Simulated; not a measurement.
# Antimonene bilayer (AB) in a perpendicular field

What dipole does a perpendicular field induce in the antimonene bilayer (AB), and does the gap follow? A positive field points along +c.

Method: plane-wave DFT, PBE-D3(BJ), built-in PAW (set soft_1); PAW set soft_1, in the first sound run; inputs show where later runs differ.

## (1) Starting point

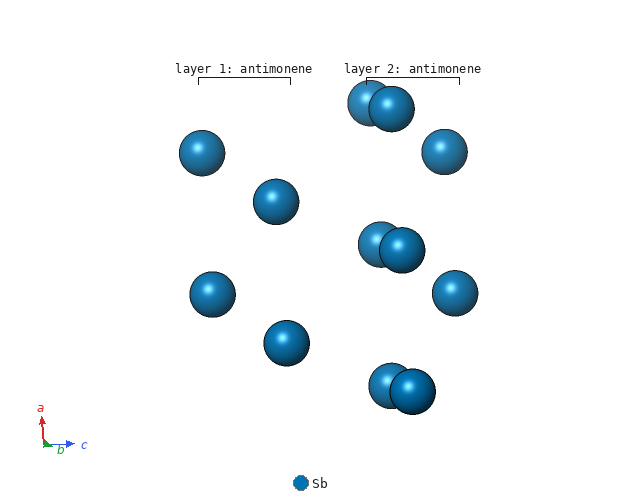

The cell as given, from the side, with the c axis across the page (antimony blue). 2×1×1 cells are drawn. Some periodic images of atoms are drawn too.

The cell holds 4 atoms: 4 Sb. Cell: a = 4.120 Å, b = 4.120 Å, c = 43.600 Å, α = 90.0°, β = 90.0°, γ = 120.0°. Regions: layer 1: antimonene, 2 atoms (2 Sb); layer 2: antimonene, 2 atoms (2 Sb). Vacuum lies along c.

As a file:

```cif
data_structure
_symmetry_space_group_name_H-M 'P 1'
_symmetry_Int_Tables_number 1
_cell_length_a 4.1200
_cell_length_b 4.1200
_cell_length_c 43.6000
_cell_angle_alpha 90.000
_cell_angle_beta 90.000
_cell_angle_gamma 120.000
_cell_volume 640.93
loop_
_atom_site_label
_atom_site_type_symbol
_atom_site_fract_x
_atom_site_fract_y
_atom_site_fract_z
_atom_site_occupancy
Sb1 Sb 0.66667 0.33333 0.42775 1
Sb2 Sb 0.33333 0.66667 0.46560 1
Sb3 Sb 0.00000 0.00000 0.53440 1
Sb4 Sb 0.66667 0.33333 0.57225 1
```

## (2) Relaxing the slab

The starting cell is a guess, so the in-plane lattice and the atoms are relaxed first, with the slab cut off from its images along the normal.

input.yaml

```yaml
crystal:
  lattice:
    - [4.12, 0.0, 0.0]
    - [-2.06, 3.5680246636, 0.0]
    - [0.0, 0.0, 43.5999999986]
  atoms:
    - { symbol: Sb, position: [0.6666666667, 0.3333333333, 0.4277522936] }
    - { symbol: Sb, position: [0.3333333333, 0.6666666667, 0.4655963303] }
    - { symbol: Sb, position: [0.0, 0.0, 0.5344036697] }
    - { symbol: Sb, position: [0.6666666667, 0.3333333333, 0.5722477064] }
  periodic: [true, true, false]
kpoints:
  mp_grid: { grid: [12, 12, 1] }
hamiltonian:
  xc: pbe
  dispersion: d3bj
  pseudopotentials: { kind: paw, paw: { folder: soft_1 } }
scf:
  occupations: { method: fermi_dirac, width: 0.05 }
  convergence: { dr2_threshold: 1.0e-09 }
relax:
  f_tol: 0.004
  max_steps: 90
  cell: {}
output:
  write_potential: true
  write_density: true
  volumetric_format: npy
```

Started as:

```
$ dft run input.yaml --threads 4 --pin off --max-ram 6144MiB --backend cpu --events-out ev --progress --plain --runs-dir out
```

Numbers of over 12 decimals in the logs are rounded to 6 here.

Log:

```text
Warning: relax.cell: scf.convergence.dr2_threshold = 1e-9 eV is looser than the 1.50551394521e-10 eV advised for a relaxation that steers and ends on the stress (1e-10 eV for each atom of the cell: 4, times the square of relax.cell.stress_2d_tol = 0.05 N/m over 16.3 Å (the atoms' height at the walk's start and 5 Å past either face), 3.067e-2 GPa, over a crystal's default 0.05). What an SCF threshold leaves in a stress goes as its square root, and in the free energy as the threshold itself, and one threshold admits the most on a small cell: [figures from the program's tests cut] Set scf.convergence.dr2_threshold to 1.50551394521e-10 eV or tighter. [rest of the remark cut]
Engine: dft, aarch64-unknown-linux-gnu
Pseudopotentials: kind: paw
Pseudopotential: Sb, paw, valence charge 15, recommended cutoff 420 eV (normal), soft_1/Sb.paw
Functional definition: PBE
  parameter kappa = 0.804
  parameter beta = 0.066725
  exchange = pbe_x(kappa = kappa, mu = beta*pi^2/3)
  correlation = pbe_c(beta = beta)
Crystal: 4 atoms, lattice volume = 640.931 Å³
Basis set: ecut = 420 eV, 12397 PW (Γ), exchange–correlation on 60×60×600 points (8 copies of the dense FFT grid, shifted against one another)
Bands: 36, of which v1, the nominal top of the filled ones, is band 30 counted from 1 (29 counted from 0)
Symmetry: 12 space group operations
Space group: P-3m1 (ITA 164), of the structure as read, at distance tolerance 8.6e-5 Å
k-points: 19 of 144
Non-local potential: Sb, projectors of the file, l = 0: 2, l = 1: 2, l = 2: 2, l = 3: 1
PAW form: soft (Blöchl's): semilocal exchange-correlation on the pseudo side does not see the compensation charge
PAW one-centre angular grid: Sb, 590 points (default); XC on 64 Gauss nodes
Initial density: superposition of atomic densities (neutral atoms: chi_scale 0, normalization atom)
Initial wavefunctions: pseudopotential atomic-orbital guess
Functional: x = pbe(κ = 0.804, μ = 0.219515), c = pbe(β = 0.066725)
iter 1 solved again at ethr=7.00e-4 eV; its pass at ethr=3.10e-3 eV (dr2=4.20e-1 eV) is discarded
SCF iter   1: F=—  HF=-25939.303011 eV  |F-HF|=—  |Δ(HF+E_count)|=         —  Δρ=8.06e-3  dr2=4.24e-1  ethr=7.00e-4  ⟨swp⟩=2.0  Hψ=5391  notcnv=0
preconditioner: auto → Resta (q_TF=auto, 1.838 Å⁻¹)  ε∞=1.8  [insulator: Δε(μ)=0.408 eV  Ē_g=7.367 eV  σ=0.050 eV  W_gap=0.97  n_scr=66 (ndim 8)  ℏωp=6.6 eV  f_vac=0.753  D(μ)=0.07/eV (n_scr^D=0)  ε∞_Penn≈1.8  vacuum switching on, ρ_ref=3.9e-3 e/Å³]
SCF iter   2: F=—  HF=-25939.272714 eV  |F-HF|=—  |Δ(HF+E_count)|=   3.03e-2  Δρ=4.42e-3  dr2=1.46e-1  ethr=7.00e-4  ⟨swp⟩=3.0  Hψ=961  notcnv=0
SCF iter   3: F=—  HF=-25939.339584 eV  |F-HF|=—  |Δ(HF+E_count)|=   6.69e-2  Δρ=3.09e-3  dr2=6.91e-1  ethr=2.44e-4  ⟨swp⟩=5.2  Hψ=1742  notcnv=0  recentre
SCF iter   4: F=—  HF=-25939.264958 eV  |F-HF|=—  |Δ(HF+E_count)|=   7.46e-2  Δρ=5.09e-4  dr2=1.23e-3  ethr=2.44e-4  ⟨swp⟩=4.0  Hψ=1073  notcnv=0
SCF iter   5: F=—  HF=-25939.265425 eV  |F-HF|=—  |Δ(HF+E_count)|=   4.67e-4  Δρ=8.15e-5  dr2=5.57e-5  ethr=2.04e-6  ⟨swp⟩=3.9  Hψ=1747  notcnv=0
SCF iter   6: F=—  HF=-25939.265439 eV  |F-HF|=—  |Δ(HF+E_count)|=   1.36e-5  Δρ=1.97e-5  dr2=2.70e-6  ethr=9.29e-8  ⟨swp⟩=3.1  Hψ=1483  notcnv=0
SCF iter   7: F=—  HF=-25939.265421 eV  |F-HF|=—  |Δ(HF+E_count)|=   1.73e-5  Δρ=7.27e-6  dr2=2.99e-7  ethr=4.50e-9  ⟨swp⟩=3.7  Hψ=1378  notcnv=0
SCF iter   8: F=—  HF=-25939.265422 eV  |F-HF|=—  |Δ(HF+E_count)|=   7.93e-7  Δρ=1.17e-6  dr2=7.64e-9  ethr=4.98e-10  ⟨swp⟩=3.5  Hψ=1357  notcnv=0
SCF iter   9: F=-25939.265422 eV  HF=-25939.265422 eV  |F-HF|=2.69e-10  |Δ(HF+E_count)|=   8.37e-9  Δρ=2.53e-7  dr2=6.65e-10  ethr=1.67e-12  ⟨swp⟩=12.2  Hψ=5373  notcnv=0
SCF 1 converged in 9 iterations: F = -25939.265422 eV  dr2 = 6.65e-10
  greatest PAW one-centre occupation: 0.996 electrons in one spin orbital (limit 2), on the Sb atom at site 2 (counted from 0), in its partial waves of l = 2
relax step   1: F+E_penalty+E_count = -25939.26542218 eV  Δ(F+E_penalty+E_count) = +0.000e0 eV  max|allowed force component| = 2.554e-1 eV/Å  Δτ_max = 0.0000 Å  P = -0.426 N/m  Ω = 640.931 Å³  fix = [c, alpha, beta]  reactions: c -0.000 N/m  (9 SCF iters, accepted)
Crystal: 4 atoms, lattice volume = 641.024 Å³
Initial density: handed on by an earlier stage of this run
Initial wavefunctions: those handed on with the density
iter 1 solved again at ethr=8.27e-5 eV; its pass at ethr=3.10e-3 eV (dr2=4.96e-2 eV) is discarded
SCF iter   1: F=—  HF=-25939.318768 eV  |F-HF|=—  |Δ(HF+E_count)|=         —  Δρ=3.41e-3  dr2=5.06e-2  ethr=8.27e-5  ⟨swp⟩=2.9  Hψ=4369  notcnv=0
preconditioner: auto → LDOS  [insulator: Δε(μ)=0.221 eV  Ē_g=7.514 eV  σ=0.050 eV  W_gap=0.80  n_scr=66 (ndim 8)  ℏωp=6.6 eV  f_vac=0.768  D(μ)=0.39/eV (n_scr^D=4)  ε∞_Penn≈1.8  β→1.0]
SCF iter   2: F=—  HF=-25939.331147 eV  |F-HF|=—  |Δ(HF+E_count)|=   1.24e-2  Δρ=1.09e-3  dr2=8.57e-2  ethr=8.27e-5  ⟨swp⟩=4.4  Hψ=1674  notcnv=0
SCF iter   3: F=—  HF=-25939.326737 eV  |F-HF|=—  |Δ(HF+E_count)|=   4.41e-3  Δρ=1.03e-3  dr2=6.11e-2  ethr=8.27e-5  ⟨swp⟩=4.5  Hψ=1445  notcnv=0
SCF iter   4: F=—  HF=-25939.320911 eV  |F-HF|=—  |Δ(HF+E_count)|=   5.83e-3  Δρ=3.69e-4  dr2=7.95e-3  ethr=8.27e-5  ⟨swp⟩=2.0  Hψ=855  notcnv=0
SCF iter   5: F=—  HF=-25939.319795 eV  |F-HF|=—  |Δ(HF+E_count)|=   1.12e-3  Δρ=1.09e-4  dr2=7.30e-4  ethr=1.33e-5  ⟨swp⟩=2.3  Hψ=878  notcnv=0
SCF iter   6: F=—  HF=-25939.319704 eV  |F-HF|=—  |Δ(HF+E_count)|=   9.05e-5  Δρ=1.93e-5  dr2=1.94e-5  ethr=1.22e-6  ⟨swp⟩=2.5  Hψ=972  notcnv=0
SCF iter   7: F=—  HF=-25939.319700 eV  |F-HF|=—  |Δ(HF+E_count)|=   4.19e-6  Δρ=3.63e-6  dr2=1.42e-7  ethr=3.24e-8  ⟨swp⟩=3.1  Hψ=1243  notcnv=0
SCF iter   8: F=—  HF=-25939.319676 eV  |F-HF|=—  |Δ(HF+E_count)|=   2.42e-5  Δρ=2.01e-6  dr2=5.82e-8  ethr=2.37e-10  ⟨swp⟩=3.4  Hψ=1675  notcnv=0
SCF iter   9: F=—  HF=-25939.319676 eV  |F-HF|=—  |Δ(HF+E_count)|=   2.42e-9  Δρ=3.62e-7  dr2=1.06e-9  ethr=9.71e-11  ⟨swp⟩=3.1  Hψ=1391  notcnv=0
SCF iter  10: F=-25939.319676 eV  HF=-25939.319676 eV  |F-HF|=5.38e-10  |Δ(HF+E_count)|=  9.09e-10  Δρ=6.41e-8  dr2=5.32e-11  ethr=1.67e-12  ⟨swp⟩=12.3  Hψ=5212  notcnv=0
SCF 2 converged in 10 iterations: F = -25939.319676 eV  dr2 = 5.32e-11
relax step   2: F+E_penalty+E_count = -25939.31967596 eV  Δ(F+E_penalty+E_count) = -5.425e-2 eV  max|allowed force component| = 3.366e-1 eV/Å  Δτ_max = 0.1921 Å  P = +0.901 N/m  Ω = 641.024 Å³  energy of the carried Pulay correction = -1.889e-6 eV  fix = [c, alpha, beta]  reactions: c +0.000 N/m  (10 SCF iters, accepted)
Crystal: 4 atoms, lattice volume = 644.431 Å³
[...]
SCF iter   7: F=—  HF=-25939.363777 eV  |F-HF|=—  |Δ(HF+E_count)|=   1.59e-5  Δρ=2.23e-6  dr2=3.91e-8  ethr=4.22e-9  ⟨swp⟩=3.1  Hψ=1411  notcnv=0
SCF iter   8: F=—  HF=-25939.363777 eV  |F-HF|=—  |Δ(HF+E_count)|=   7.79e-8  Δρ=7.48e-7  dr2=9.60e-9  ethr=6.51e-11  ⟨swp⟩=3.6  Hψ=1556  notcnv=0
SCF iter   9: F=—  HF=-25939.363777 eV  |F-HF|=—  |Δ(HF+E_count)|=  8.29e-10  Δρ=2.36e-7  dr2=1.03e-9  ethr=1.67e-12  ⟨swp⟩=10.6  Hψ=5887  notcnv=0
SCF iter  10: F=-25939.363777 eV  HF=-25939.363777 eV  |F-HF|=2.33e-10  |Δ(HF+E_count)|=  3.64e-10  Δρ=6.99e-8  dr2=1.19e-10  ethr=1.67e-12  ⟨swp⟩=10.1  Hψ=4246  notcnv=0
SCF 3 converged in 10 iterations: F = -25939.363777 eV  dr2 = 1.19e-10
relax step   3: F+E_penalty+E_count = -25939.36377702 eV  Δ(F+E_penalty+E_count) = -4.410e-2 eV  max|allowed force component| = 1.864e-1 eV/Å  Δτ_max = 0.1971 Å  P = +1.510 N/m  Ω = 644.431 Å³  energy of the carried Pulay correction = -7.149e-5 eV  fix = [c, alpha, beta]  reactions: c +0.000 N/m  (10 SCF iters, accepted)
[...]
relax step   4: F+E_penalty+E_count = -25939.37649208 eV  Δ(F+E_penalty+E_count) = -1.272e-2 eV  max|allowed force component| = 9.613e-3 eV/Å  Δτ_max = 0.0106 Å  P = +0.767 N/m  Ω = 650.713 Å³  energy of the carried Pulay correction = -1.988e-4 eV  fix = [c, alpha, beta]  reactions: c +0.000 N/m  (7 SCF iters, accepted)
[...]
relax step   5: F+E_penalty+E_count = -25939.38206962 eV  Δ(F+E_penalty+E_count) = -5.578e-3 eV  max|allowed force component| = 8.646e-2 eV/Å  Δτ_max = 0.0431 Å  P = +0.166 N/m  Ω = 663.881 Å³  energy of the carried Pulay correction = -4.617e-4 eV  fix = [c, alpha, beta]  reactions: c +0.000 N/m  (8 SCF iters, accepted)
[...]
relax step   6: F+E_penalty+E_count = -25939.38308251 eV  Δ(F+E_penalty+E_count) = -1.013e-3 eV  max|allowed force component| = 4.894e-3 eV/Å  Δτ_max = 0.0124 Å  P = -0.013 N/m  Ω = 664.003 Å³  energy of the carried Pulay correction = -4.641e-4 eV  fix = [c, alpha, beta]  reactions: c -0.000 N/m  (8 SCF iters, accepted)
[...]
relax step   7: F+E_penalty+E_count = -25939.38308859 eV  Δ(F+E_penalty+E_count) = -6.080e-6 eV  max|allowed force component| = 3.624e-3 eV/Å  Δτ_max = 0.0028 Å  P = -0.005 N/m  Ω = 663.758 Å³  energy of the carried Pulay correction = -4.593e-4 eV  fix = [c, alpha, beta]  reactions: c -0.000 N/m  (6 SCF iters, accepted)
Initial wavefunctions: pseudopotential atomic-orbital guess (no wavefunctions were taken with the density)
iter 1 solved again at ethr=1.06e-6 eV; its pass at ethr=3.10e-3 eV (dr2=6.33e-4 eV) is discarded
SCF iter   1: F=—  HF=-25939.383676 eV  |F-HF|=—  |Δ(HF+E_count)|=         —  Δρ=1.89e-5  dr2=7.25e-7  ethr=1.06e-6  ⟨swp⟩=5.0  Hψ=6736  notcnv=0
eigensolver tolerance schedule: the retry pair's looser diagonalisation over-reported the residual by 872.37 of it (diagonalisation noise at 0.42 of the residual, at the tolerance the schedule requests for it); recorded, not acted on — ethr = c·dr2/N_el stays at c = 1.0e-1
SCF iter   2: F=—  HF=-25939.383559 eV  |F-HF|=—  |Δ(HF+E_count)|=   1.16e-4  Δρ=8.67e-6  dr2=4.22e-7  ethr=1.21e-9  ⟨swp⟩=4.2  Hψ=1991  notcnv=0
SCF iter   3: F=—  HF=-25939.383558 eV  |F-HF|=—  |Δ(HF+E_count)|=   1.28e-6  Δρ=1.66e-6  dr2=2.29e-8  ethr=7.03e-10  ⟨swp⟩=2.6  Hψ=1293  notcnv=0
SCF iter   4: F=—  HF=-25939.383559 eV  |F-HF|=—  |Δ(HF+E_count)|=   9.40e-7  Δρ=4.78e-7  dr2=9.11e-9  ethr=3.81e-11  ⟨swp⟩=3.1  Hψ=1457  notcnv=0
SCF iter   5: F=—  HF=-25939.383559 eV  |F-HF|=—  |Δ(HF+E_count)|=   7.17e-8  Δρ=1.71e-7  dr2=1.23e-9  ethr=1.52e-11  ⟨swp⟩=3.5  Hψ=1337  notcnv=0
SCF iter   6: F=-25939.383559 eV  HF=-25939.383559 eV  |F-HF|=1.32e-8  |Δ(HF+E_count)|=   1.26e-8  Δρ=6.13e-8  dr2=4.54e-11  ethr=1.67e-12  ⟨swp⟩=15.2  Hψ=5024  notcnv=0
SCF 8 converged in 6 iterations: F = -25939.383559 eV  dr2 = 4.54e-11
relax step   8: F+E_penalty+E_count = -25939.38355905 eV  Δ(F+E_penalty+E_count) = -4.705e-4 eV  max|allowed force component| = 3.430e-3 eV/Å  Δτ_max = 0.0000 Å  P = -0.004 N/m  Ω = 663.758 Å³  fix = [c, alpha, beta]  reactions: c -0.000 N/m  stress off target by 4.49e-3 N/m on what of the cell is left free  SCF on the basis re-selected at this cell (its energy is not comparable with the rows above)  (6 SCF iters)
basis re-selected at this cell: Δ(F+E_penalty+E_count) = -4.705e-4 eV, ΔP = +0.001 N/m vs the last step (what re-selecting the basis moved, of the pressure what is left beyond the Pulay correction that the steps carried, after the strain that the cell walked since its last selection, with what the two solves' SCF thresholds leave and, on support functions, any second-order correction that the steps lacked; it is no m [...]
WARN: The input density's exchange-correlation potential varies sharply where the density is thin. Do not read a vacuum level from v_tot or v_xc, or from such a field of the output density. On a cell that repeats whose density bears no net charge and no dipole along the vacuum's axis use v_es (v_loc + v_h of the components); under efield.dipole_correction with no amplitude use v_es + v_field, which holds any external [...]
SCF converged after 6 iterations
Free energy (F): -25939.383559 eV
Harris-Foulkes:  -25939.383559 eV  (|F-HF|=1.32e-8)
Internal energy: -25939.378891 eV  (E = F + TS)
E sigma→0 (E₀):  -25939.381225 eV
Entropy (-TS):   -0.004668 eV (-1.167 meV/atom)
Fermi energy:    -3.910484 eV
--- Per-component energies (eV) ---
  E_band       = -1521.664446
  E_kinetic    = 649.510771
  E_local      = -186556.847461  (includes V_loc(G=0)·N_el)
  E_nonlocal   = 1558.857407
  E_hartree    = 92307.903482
  E_xc         = -394.205945
  E_vxc        = -361.285778  (∫ρ·V_xc dr)
  E_paw        = -18174.242433  (= ΣΔE_a)
  E_vpaw       = -1427.708404  (= ΣTr[D̂ρ^β])
  E_aug_tail   = 0.000550  (compensation charges beyond the density's cutoff)
  E_ewald      = 84670.996255
  E_disp       = -1.351517  (pairwise vdW)
  E_smearing   = -0.004668  (= −TS)
  E_closure    = -0.000000  (closes the sum)
  Σ components = -25939.383559   (vs F -25939.383559, Δ=0.00e0)
--- Forces (eV/Å), atoms counted from 1 ---
  atom   1  Sb     0.00000000     0.00000000    -0.00001641
  atom   2  Sb     0.00000000     0.00000000     0.00343024
  atom   3  Sb     0.00000000    -0.00000000    -0.00343024
  atom   4  Sb    -0.00000000    -0.00000000     0.00001641
  max |Σ_I F_I| component: 9.25e-18 eV/Å
--- 2D stress c σ (N/m, compression-positive) ---
       -0.004487      -0.000000       0.000000
        0.000000      -0.004487       0.000000
        0.000000       0.000000       0.000000
  P = ½ c Tr σ = -0.0045 N/m
--- Band table (eV; the first three rows and the last of 19) ---
  k-point 0: bands = [... 26 lower, -5.3818, -5.0771, -5.0771, -4.3094, -3.7544, -2.9061, -2.9061, -2.0198, ... 2 higher]
  k-point 1: bands = [... 26 lower, -5.6190, -5.5541, -5.1420, -3.9929, -3.4544, -2.8596, -2.7584, -2.0454, ... 2 higher]
  k-point 2: bands = [... 26 lower, -6.0568, -5.6343, -5.3971, -4.6198, -3.1902, -2.4915, -2.4807, -1.7954, ... 2 higher]
  k-point 18: bands = [... 26 lower, -7.4262, -6.6508, -6.6508, -6.0736, -2.9165, -2.9165, -2.2247, -0.4467, ... 2 higher]
  the weakly bound empty levels are not read free of the cell's end (no_gap_told)
--- Relaxed structure (7 steps of the walk, 7 accepted, 1 SCFs on fresh bases) ---
  F+E_penalty+E_count = -25939.38355905 eV   max|allowed force component| = 3.430e-3 eV/Å   (the final SCF, on the basis selected at the relaxed cell)
  cell:  # Å, volume = 663.7585 Å³
    - [4.192726, 0.0, 0.0]
    - [-2.096363, 3.631007, 0.0]
    - [0.0, 0.0, 43.5999999986]
  atoms:
    - { symbol: Sb, position: [0.666667, 0.333333, 0.437079] }
    - { symbol: Sb, position: [0.333333, 0.666667, 0.473409] }
    - { symbol: Sb, position: [2.3129646340972137e-18, 1.3877787809430044e-17, 0.526591] }
    - { symbol: Sb, position: [0.666667, 0.333333, 0.562921] }
```

Elapsed: 63 s, on 4 threads of Arm Neoverse V1, shared host; peak memory 1.2 GiB.

The steps of the relaxation:

```csv
step,energy less that of the first step (eV),largest force component (eV/Å),volume (Å³)
1,0.0000,0.2554,640.93
2,-0.0543,0.3366,641.02
3,-0.0984,0.1864,644.43
4,-0.1111,0.0096,650.71
5,-0.1166,0.0865,663.88
6,-0.1177,0.0049,664.00
7,-0.1177,0.0036,663.76
8*,-0.1181,0.0034,663.76
```

Relaxation steps marked * repeat the geometry before them on a plane-wave basis chosen anew for their cell, so energy and pressure can jump there.

Forces are held to the 12 operations that the run works with; a distortion that breaks them can't arise in this run.

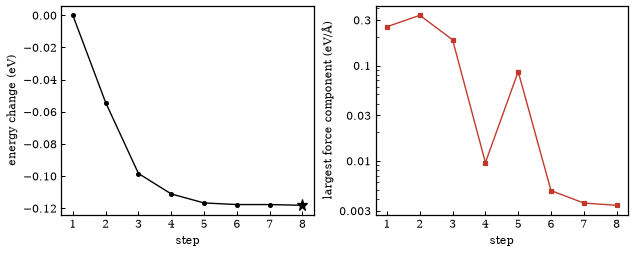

Energy and largest force along the relaxation. Stars mark steps on a basis chosen anew.

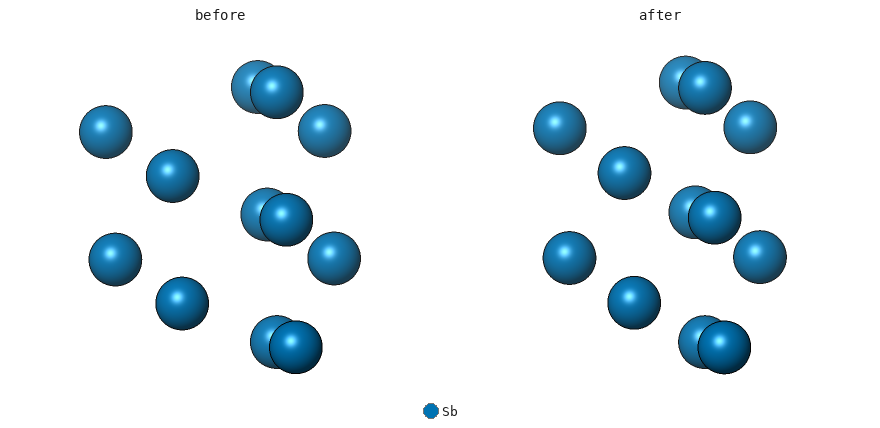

The structure before and after the relaxation, drawn at the same scale.

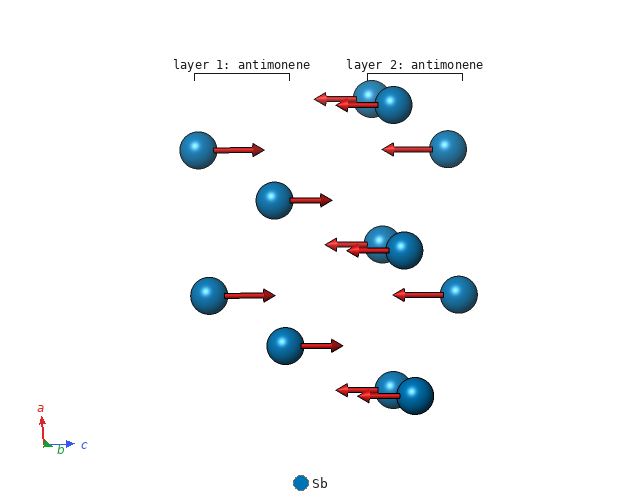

Displacements in the relaxation, exaggerated, measured against the changing cell; the longest in the cell stands for 0.41 Å. 2×1×1 cells are drawn. Some periodic images of atoms are drawn too.

```csv
cell as run,before,after,change
a (Å),4.120,4.193,+1.8 %
b (Å),4.120,4.193,+1.8 %
```

The atoms that moved most (Å, along periodic axes as changes of fractional coordinates times the final cell, across vacuum about the mean position):

```csv
atom,dx,dy,dz,length
Sb1,0.000,0.000,0.407,0.407
Sb4,0.000,0.000,-0.407,0.407
Sb2,0.000,0.000,0.341,0.341
Sb3,0.000,0.000,-0.341,0.341
```

This step gave:

```yaml
energy_at_zero_smearing: -25939.3812 eV
```

The lattice constant a goes from 4.120 to 4.193 Å.

(Part 1 of 4 ends here.)

[Logs are printed without paths, hosts, clocks, repeated set-up lines and the standing remarks that a program may print on its own settings, such as how far it seeks lower states.]

[Hosts, paths, dates, database ids (printed as entryN), source tags and the programs' standing remarks are cut or masked in the printed files.]

[Maps of the electrostatic potential energy from the program leave out the sawtooth potential of an applied field or a dipole correction, so their vacuum need not be flat; planar profiles and work functions include it.]
